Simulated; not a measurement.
# Si(111) with OH on 75 % of the top atoms and H on the rest: bands and core levels, part 3 of 3

What would XPS and angle-resolved spectra of Si(111) with OH on 75 % of the top atoms and H on the rest look like?

DFT, PBE, plane-wave PAW, scalar-relativistic; PAW set soft_1.

So far, gap on the k-mesh (eV): step 2 (relaxation) 0.997.

### Step 3. Layer-resolved bands, DOS and potential (continued)

Window up to 4.5 eV. Shell moments, by row:

| element | shell | occupied states an atom | centre of occupied part (eV) | rms width of occupied part (eV) | centre up to the window's top (eV) | rms width up to the window's top (eV) |
| --- | --- | --- | --- | --- | --- | --- |
| O | 2s | 1.649 | -18.77 | 4.929 | -16.97 | 7.626 |
| O | 2p | 5.067 | -5.405 | 2.783 | -5.087 | 3.172 |
| H | 1s | 0.8593 | -7.277 | 5.344 | -4.268 | 6.625 |
| Si | 3s | 1.194 | -8.107 | 2.647 | -5.309 | 5.34 |
| Si | 3p | 2.701 | -3.865 | 2.805 | -1.404 | 4.096 |

Shapes are the site's partial DOS without matrix elements, which overweights lines from ligand s bands. Emission peaks, by row, the first 40 of 63 rows:

| line | energy (eV) | height (%) |
| --- | --- | --- |
| O K | -9.31 | 35.45 |
| O K | -8.71 | 22.86 |
| O K | -8.01 | 48.04 |
| O K | -5.71 | 20.06 |
| O K | -5.06 | 46.87 |
| O K | -4.31 | 100 |
| O K | -2.91 | 32.56 |
| O K | -1.71 | 20.83 |
| O K, E along x | -9.31 | 24.21 |
| O K, E along x | -8.01 | 51.9 |
| O K, E along x | -7.01 | 20.95 |
| O K, E along x | -6.36 | 33.52 |
| O K, E along x | -5.71 | 33.93 |
| O K, E along x | -5.06 | 66.3 |
| O K, E along x | -4.36 | 87.2 |
| O K, E along x | -2.91 | 30.21 |
| O K, E along y | -8.01 | 18.99 |
| O K, E along y | -6.36 | 13.89 |
| O K, E along y | -5.76 | 16.16 |
| O K, E along y | -5.06 | 29.52 |
| O K, E along y | -3.96 | 154.6 |
| O K, E along y | -2.86 | 54.49 |
| O K, E along y | -2.26 | 32.86 |
| O K, E along y | -1.71 | 36.23 |
| O K, E along z | -10.66 | 11.22 |
| O K, E along z | -9.31 | 73.29 |
| O K, E along z | -8.71 | 42.67 |
| O K, E along z | -8.01 | 73.22 |
| O K, E along z | -5.06 | 44.81 |
| O K, E along z | -4.41 | 85.88 |
| O K, E along z | -3.01 | 14.51 |
| O K, E along z | -1.76 | 8.069 |
| Si K-beta | -9.36 | 16.79 |
| Si K-beta | -7.96 | 17 |
| Si K-beta | -6.46 | 34.91 |
| Si K-beta | -3.96 | 68.42 |
| Si K-beta | -2.86 | 90.92 |
| Si K-beta | -1.76 | 100 |
| Si K-beta, E along x | -9.41 | 19.28 |
| Si K-beta, E along x | -8.01 | 15.8 |

The spectra weight each projected shell by its atomic cross section (Dirac–Hartree–Slater) and angular factor, for linear light with the analyser at 30° from the polarisation. Broadening, on top of any smearing of the DOS itself: a Gaussian of 0.45 eV and a Lorentzian of 0.05 eV plus 0 times the binding energy (full widths), Fermi edge at 20 K. Each atom is damped by exp[−depth/(λ cos θ)], θ = 0° from the normal, λ from the universal curve. Curves are cut 10 eV under the photon energy, above any shell that the free atom's threshold puts out of reach, or at the lower edge of the window: 11.2 eV at 21.2 eV, 22.6 eV at 40.8 eV, 22.6 eV at 1486.7 eV and 22.6 eV at 8047.8 eV. Dipole terms alone, which is rough above 3 keV; no background, satellites or final-state effects.

Share of each shell in the spectrum's area (%), by photon energy:

| shell | 21.2 eV | 40.8 eV | 1486.7 eV | 8047.8 eV |
| --- | --- | --- | --- | --- |
| O 2s | 0.0 | 7.5 | 23.0 | 16.1 |
| O 2p | 68.6 | 74.1 | 2.8 | 0.3 |
| H 1s | 17.1 | 3.6 | 0.1 | 0.0 |
| Si 3s | 5.2 | 7.2 | 58.4 | 80.3 |
| Si 3p | 9.2 | 7.6 | 15.7 | 3.3 |

Regions along c: top from 15.2 to 21.7 Å, middle from 9.8 to 14.9 Å, bottom from 3.0 to 9.5 Å.

The largest force component on a free atom is 0.016 eV/Å, so the atoms are at rest for these settings too.

### Step 4. Other settings

This step: DFT, PBE, plane-wave PAW, scalar-relativistic; changed: basis.ecutwfc = "14.7 Ry", crystal.symmetry = {"detect": false}.

Other settings are tried.

input.yaml

```yaml
crystal:
  lattice:
    - [7.6791796437, 0.0, 0.0]
    - [3.8395898218, 6.6503646517, 0.0]
    - [0.0, 0.0, 24.6337769138]
  atoms:
    - { symbol: H, position: [0.0359120845, 0.0489214196, 0.7202822353] }
    - { symbol: H, position: [0.6017238216, 0.0121013554, 0.7170066786] }
    - { symbol: H, position: [0.0282300114, 0.5815972152, 0.7179789632] }
    - { symbol: O, position: [-0.0217114538, -0.0176088873, 0.6994655703] }
    - { symbol: O, position: [0.4986662214, -0.0070687378, 0.6998060234] }
    - { symbol: O, position: [-0.0085894418, 0.4927662939, 0.6995526381] }
    - { symbol: H, position: [0.4983038408, 0.4969641652, 0.6919350048] }
    - { symbol: Si, position: [-0.0044857692, -0.0037942974, 0.631146895] }
    - { symbol: Si, position: [0.5002828181, -0.0014672887, 0.6315478775] }
    - { symbol: Si, position: [-0.0007463171, 0.4978929579, 0.6313175179] }
    - { symbol: Si, position: [0.4986722252, 0.498817903, 0.6308962764] }
    - { symbol: Si, position: [0.8326417266, 0.3310761662, 0.5999889308] }
    - { symbol: Si, position: [0.3327187149, 0.3318158692, 0.5991891637] }
    - { symbol: Si, position: [0.8315232049, 0.8298093405, 0.598128697] }
    - { symbol: Si, position: [0.3312672738, 0.8333560822, 0.6005127501] }
    - { symbol: Si, position: [0.8339904847, 0.3328834956, 0.5038160172] }
    - { symbol: Si, position: [0.3333024643, 0.3331805124, 0.5033535872] }
    - { symbol: Si, position: [0.8335454071, 0.8329327869, 0.5025075571] }
    - { symbol: Si, position: [0.3327946817, 0.8343173369, 0.5041330137] }
    - { symbol: Si, position: [0.1667221348, 0.1666917551, 0.4710875655] }
    - { symbol: Si, position: [0.6666414864, 0.1671430306, 0.471002371] }
    - { symbol: Si, position: [0.1676274964, 0.6665647678, 0.4710317668] }
    - { symbol: Si, position: [0.6659953925, 0.6663009769, 0.4711394831] }
    - { symbol: Si, position: [0.166666667, 0.166666667, 0.375247085] }
    - { symbol: Si, position: [0.666666667, 0.166666667, 0.375247085] }
    - { symbol: Si, position: [0.166666667, 0.666666667, 0.375247085] }
    - { symbol: Si, position: [0.666666667, 0.666666667, 0.375247085] }
    - { symbol: Si, position: [0.0, 0.0, 0.343430893] }
    - { symbol: Si, position: [0.5, 0.0, 0.343430893] }
    - { symbol: Si, position: [0.0, 0.5, 0.343430893] }
    - { symbol: Si, position: [0.5, 0.5, 0.343430893] }
    - { symbol: H, position: [0.0, 0.0, 0.284162677] }
    - { symbol: H, position: [0.5, 0.0, 0.284162677] }
    - { symbol: H, position: [0.0, 0.5, 0.284162677] }
    - { symbol: H, position: [0.5, 0.5, 0.284162677] }
  symmetry: { detect: false }
kpoints:
  mp_grid: { grid: [3, 3, 1] }
scf:
  occupations: { method: fermi_dirac, width: 0.02 }
  n_extra_bands: 36
hamiltonian:
  xc: pbe
  pseudopotentials: { kind: paw, paw: { folder: soft_1 } }
output:
  forces: true
  write_potential: true
  volumetric_format: []
  dos:
    projected:
      site_lists:
        adsorbate: [3, 0, 4, 1, 5, 2, 6]
        layer_1: [7, 8, 9, 10]
        layer_2: [11, 12, 13, 14]
        layer_3: [15, 16, 17, 18]
        middle: [19, 20, 21, 22]
        other_layers: [23, 24, 25, 26, 27, 28, 29, 30, 31, 32, 33, 34]
    de: 0.05
    e_range: [-30, 12]
    method: { smearing: { sigma: 0.12, scheme: gaussian } }
efield:
  axis: 3
  dipole_correction: true
basis:
  ecutwfc: "14.7 Ry"
```

Launch:

```sh
dft run input.yaml --threads 4 --pin off --max-ram 11264MiB --backend cpu --events-out ev --progress --plain --runs-dir out
```

Numbers of over 12 decimals in the logs are rounded to 6 here.

Log:

```text
Warning: basis.ecutwfc = 200.003689 eV is below the records' recommended 420 eV, and the density's cutoff is lower with it unless basis.ecutrho_ratio is high enough to keep the records' density cutoff: compare with a run at a higher cutoff
[...]
Crystal: 35 atoms, lattice volume = 1258.031 Å³
Basis set: ecut = 200.003689 eV, 8067 PW (Γ), exchange–correlation on 72×72×240 points (8 copies of the dense FFT grid, shifted against one another)
Bands: 97, of which v1, the nominal top of the filled ones, is band 61 counted from 1 (60 counted from 0)
Symmetry: 1 space group operations
k-points: 5 of 9 (time reversal used)
[...]
SCF iter   1: F=—  HF=-17075.398465 eV  |F-HF|=—  |Δ(HF+E_count)|=         —  Δρ=4.42e-2  dr2=2.07e1  ethr=3.10e-3  p=0.000 e·Å  D=1.24e-5 V/Å  ΔV_dip=-0.00 eV  dr2_dipole=1.33e-3  V_vac-E_F(+/−)=6.22/6.22 eV  ⟨swp⟩=8.8  Hψ=2813  notcnv=0  defer=51
[...]
SCF iter  11: F=-17069.801098 eV  HF=-17069.801098 eV  |F-HF|=2.80e-8  |Δ(HF+E_count)|=   2.62e-7  Δρ=1.64e-6  dr2=4.65e-8  ethr=8.20e-11  p=0.030 e·Å  D=4.32e-3 V/Å  ΔV_dip=-0.11 eV  dr2_dipole=3.02e-10  V_vac-E_F(+/−)=3.96/4.06 eV  ⟨swp⟩=24.2  Hψ=5319  notcnv=0
SCF 1 converged in 11 iterations: F = -17069.801098 eV  dr2 = 4.65e-8
[...]
SCF converged after 11 iterations
Free energy (F): -17069.801098 eV
[...]
Internal energy: -17069.801098 eV  (E = F + TS)
E sigma→0 (E₀):  -17069.801098 eV
Fermi energy:    0.404225 eV
Dipole field:    D = 0.004333 V/Å  (p = 0.030127 e·Å, saw-weighted, corrected)
Work function:   Φ+ = 3.9560 eV   Φ− = 4.0631 eV
[...]
--- Forces (eV/Å), atoms counted from 1 ---
  atom   1  H     -0.70735933    -0.45114331    -0.59222235
  atom   2  H     -0.87797114    -0.12271466    -0.50704761
  atom   3  H     -0.63912432    -0.61072994    -0.55079087
  atom   4  O      0.70823211     0.44387635     0.79854499
  atom   5  O      0.75735932     0.11623404     0.69021493
  atom   6  O      0.57303046     0.52488194     0.72961117
  atom   7  H     -0.00092444    -0.00095898     0.08978099
  atom   8  Si     0.06853008     0.03335464    -0.10586856
  atom   9  Si     0.06022807     0.02266903    -0.07979738
  atom  10  Si     0.05834119     0.04599567    -0.07602576
  atom  11  Si    -0.00523364    -0.00275575     0.00582027
  atom  12  Si    -0.00920824    -0.00063333     0.00770394
  atom  13  Si     0.00486499     0.00129044    -0.02492499
  atom  14  Si    -0.00805639    -0.00788636    -0.02148900
  atom  15  Si    -0.00533897    -0.00339061    -0.00474399
  atom  16  Si     0.00807199     0.00296437    -0.00659589
  atom  17  Si     0.00046684     0.00117929    -0.00438105
  atom  18  Si     0.00806803     0.00763886    -0.01722739
  atom  19  Si     0.00821943     0.00381220     0.00151168
  atom  20  Si     0.00151579     0.00044713    -0.00262694
  atom  21  Si    -0.00300810    -0.00066659     0.00494600
  atom  22  Si    -0.00019932    -0.00250524     0.00457374
  atom  23  Si    -0.00432563    -0.00092732     0.00473837
  atom  24  Si    -0.01293432    -0.01184166    -0.07004626
  atom  25  Si     0.01599461     0.01428848    -0.09179346
  atom  26  Si     0.03064582     0.00820755    -0.08584784
  atom  27  Si    -0.03150219    -0.01155119    -0.06671850
  atom  28  Si    -0.00280840    -0.00123449     0.81947265
  atom  29  Si     0.00198936     0.00125821     0.83885564
  atom  30  Si     0.00148300    -0.00024804     0.84599939
  atom  31  Si    -0.00069231     0.00088975     0.80607518
  atom  32  H     -0.00017019    -0.00019118    -0.83605806
  atom  33  H      0.00137757    -0.00075041    -0.83368357
  atom  34  H      0.00029583     0.00241381    -0.83291023
  atom  35  H      0.00007538    -0.00114763    -0.83694560
  max |Σ_I F_I| component: 1.25e-4 eV/Å
--- Band table (eV; the first three rows and the last of 5) ---
  k-point 0: bands = [... 57 lower, -0.5807, -0.5278, -0.1465, -0.0810, 0.9050, 0.9103, 0.9196, 1.3334, ... 32 higher]
  k-point 1: bands = [... 57 lower, -1.4709, -1.1359, -1.0468, -0.5261, 1.0423, 1.6169, 1.6911, 1.7871, ... 32 higher]
  k-point 2: bands = [... 57 lower, -1.4810, -1.1286, -1.0435, -0.5221, 1.0415, 1.6146, 1.7015, 1.7907, ... 32 higher]
  k-point 4: bands = [... 57 lower, -1.7754, -1.4569, -1.4213, -1.3105, 1.9495, 1.9959, 2.1330, 2.4755, ... 32 higher]
```

Elapsed: 13 s, on 4 threads of Intel Xeon at 2.70GHz, shared host; peak memory 1.1 GiB.

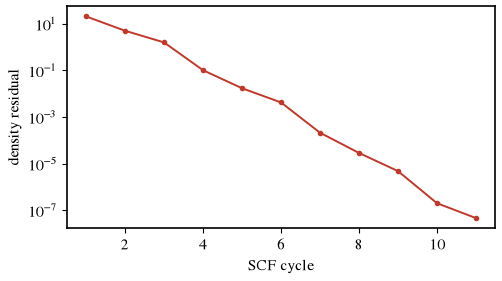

Residual by cycle in this run.

The run finished with changed settings (basis.ecutwfc = "14.7 Ry" and crystal.symmetry = {"detect": false}); it serves as a test.

The two runs compared:

| quantity | this run | sound run | difference |
| --- | --- | --- | --- |
| free energy (eV) | -17069.80 | -17089.40 | 19.6 |
| energy at zero smearing (eV) | -17069.80 | -17089.40 | 19.6 |
| Fermi energy (eV) | 0.40423 | 0.39174 | 0.0125 |
| gap on the k-mesh (eV) | 0.98604 | 0.99686 | -0.0108 |
| share of occupied states in no projected shell (of the occupied states in the window) | 0.0114 | 0.0118 | -4.0e-4 |
| ionisation potential, upper face (eV) | 4.4413 | 4.4312 | 0.0101 |
| upper vacuum level less the lowest empty level (Kohn–Sham affinity) (eV) | 3.4553 | 3.4344 | 0.0209 |
| ionisation potential, lower face (eV) | 4.548 | 4.5541 | -0.00610 |

### Step 5. Outcome

| Property | Result |
| --- | --- |
| ionisation potential | 4.43 eV (upper face; lower face 4.55 eV) |
| electron affinity (Kohn–Sham) | 3.43 eV (slab's lowest empty level against the upper vacuum) |

The valence top of Si(111) with OH on 75 % of the top atoms and H on the rest lies 4.43 eV (upper face; lower face 4.55 eV) below the vacuum and the lowest empty level 3.43 eV below the vacuum of the upper face. Only the strongest levels a point were stored, too few to count surface states. The upper face's value lies 0.12 eV below that of the hydrogen-covered lower face; the difference is the dipole step of the groups. A full set of core levels wasn't obtained in this session. At 21.2 eV the valence spectrum has its highest listed peaks within 10.8 eV at 1.7 eV (O 2p), 2.9 eV (O 2p), 4.1 eV (O 2p), 8.0 eV (O 2p) and 9.3 eV (O 2p). At 1486.7 eV the valence spectrum has its highest listed peaks within 13 eV at 4.0 eV (mixed, Si 3s leading), 6.5 eV (Si 3s), 8.0 eV (Si 3s), 9.5 eV (Si 3s) and 10.6 eV (Si 3s), and the deeper O 2s line at 20.6 eV is higher still. The shell named is the one with most of the intensity, cross sections included, not always the one with most states there. In the main run, from 1486.7 eV towards hard X-rays the Si 3s share grows by 22 points, as its cross section falls more slowly with photon energy than those of the shells it gains on. The spectra rest on a 3×3×1 mesh, so closely spaced maxima can be ripples of the mesh. The slab's own atoms span 7.1 Å, so bulk bands appear as a few quantum-well levels, and states of the two faces can mix. The affinity uses the Kohn–Sham gap, which is too small, so the true affinity is lower and the true ionisation potential usually higher.

[Logs are printed without paths, hosts, clocks, repeated set-up lines and the standing remarks that a program may print on its own settings, such as how far it seeks lower states.]

[Hosts, paths, dates, database ids (printed as entryN), source tags and the programs' standing remarks are cut or masked in the printed files.]

[Maps of the electrostatic potential energy from the program leave out the sawtooth potential of an applied field or a dipole correction, so their vacuum need not be flat; work functions include it.]
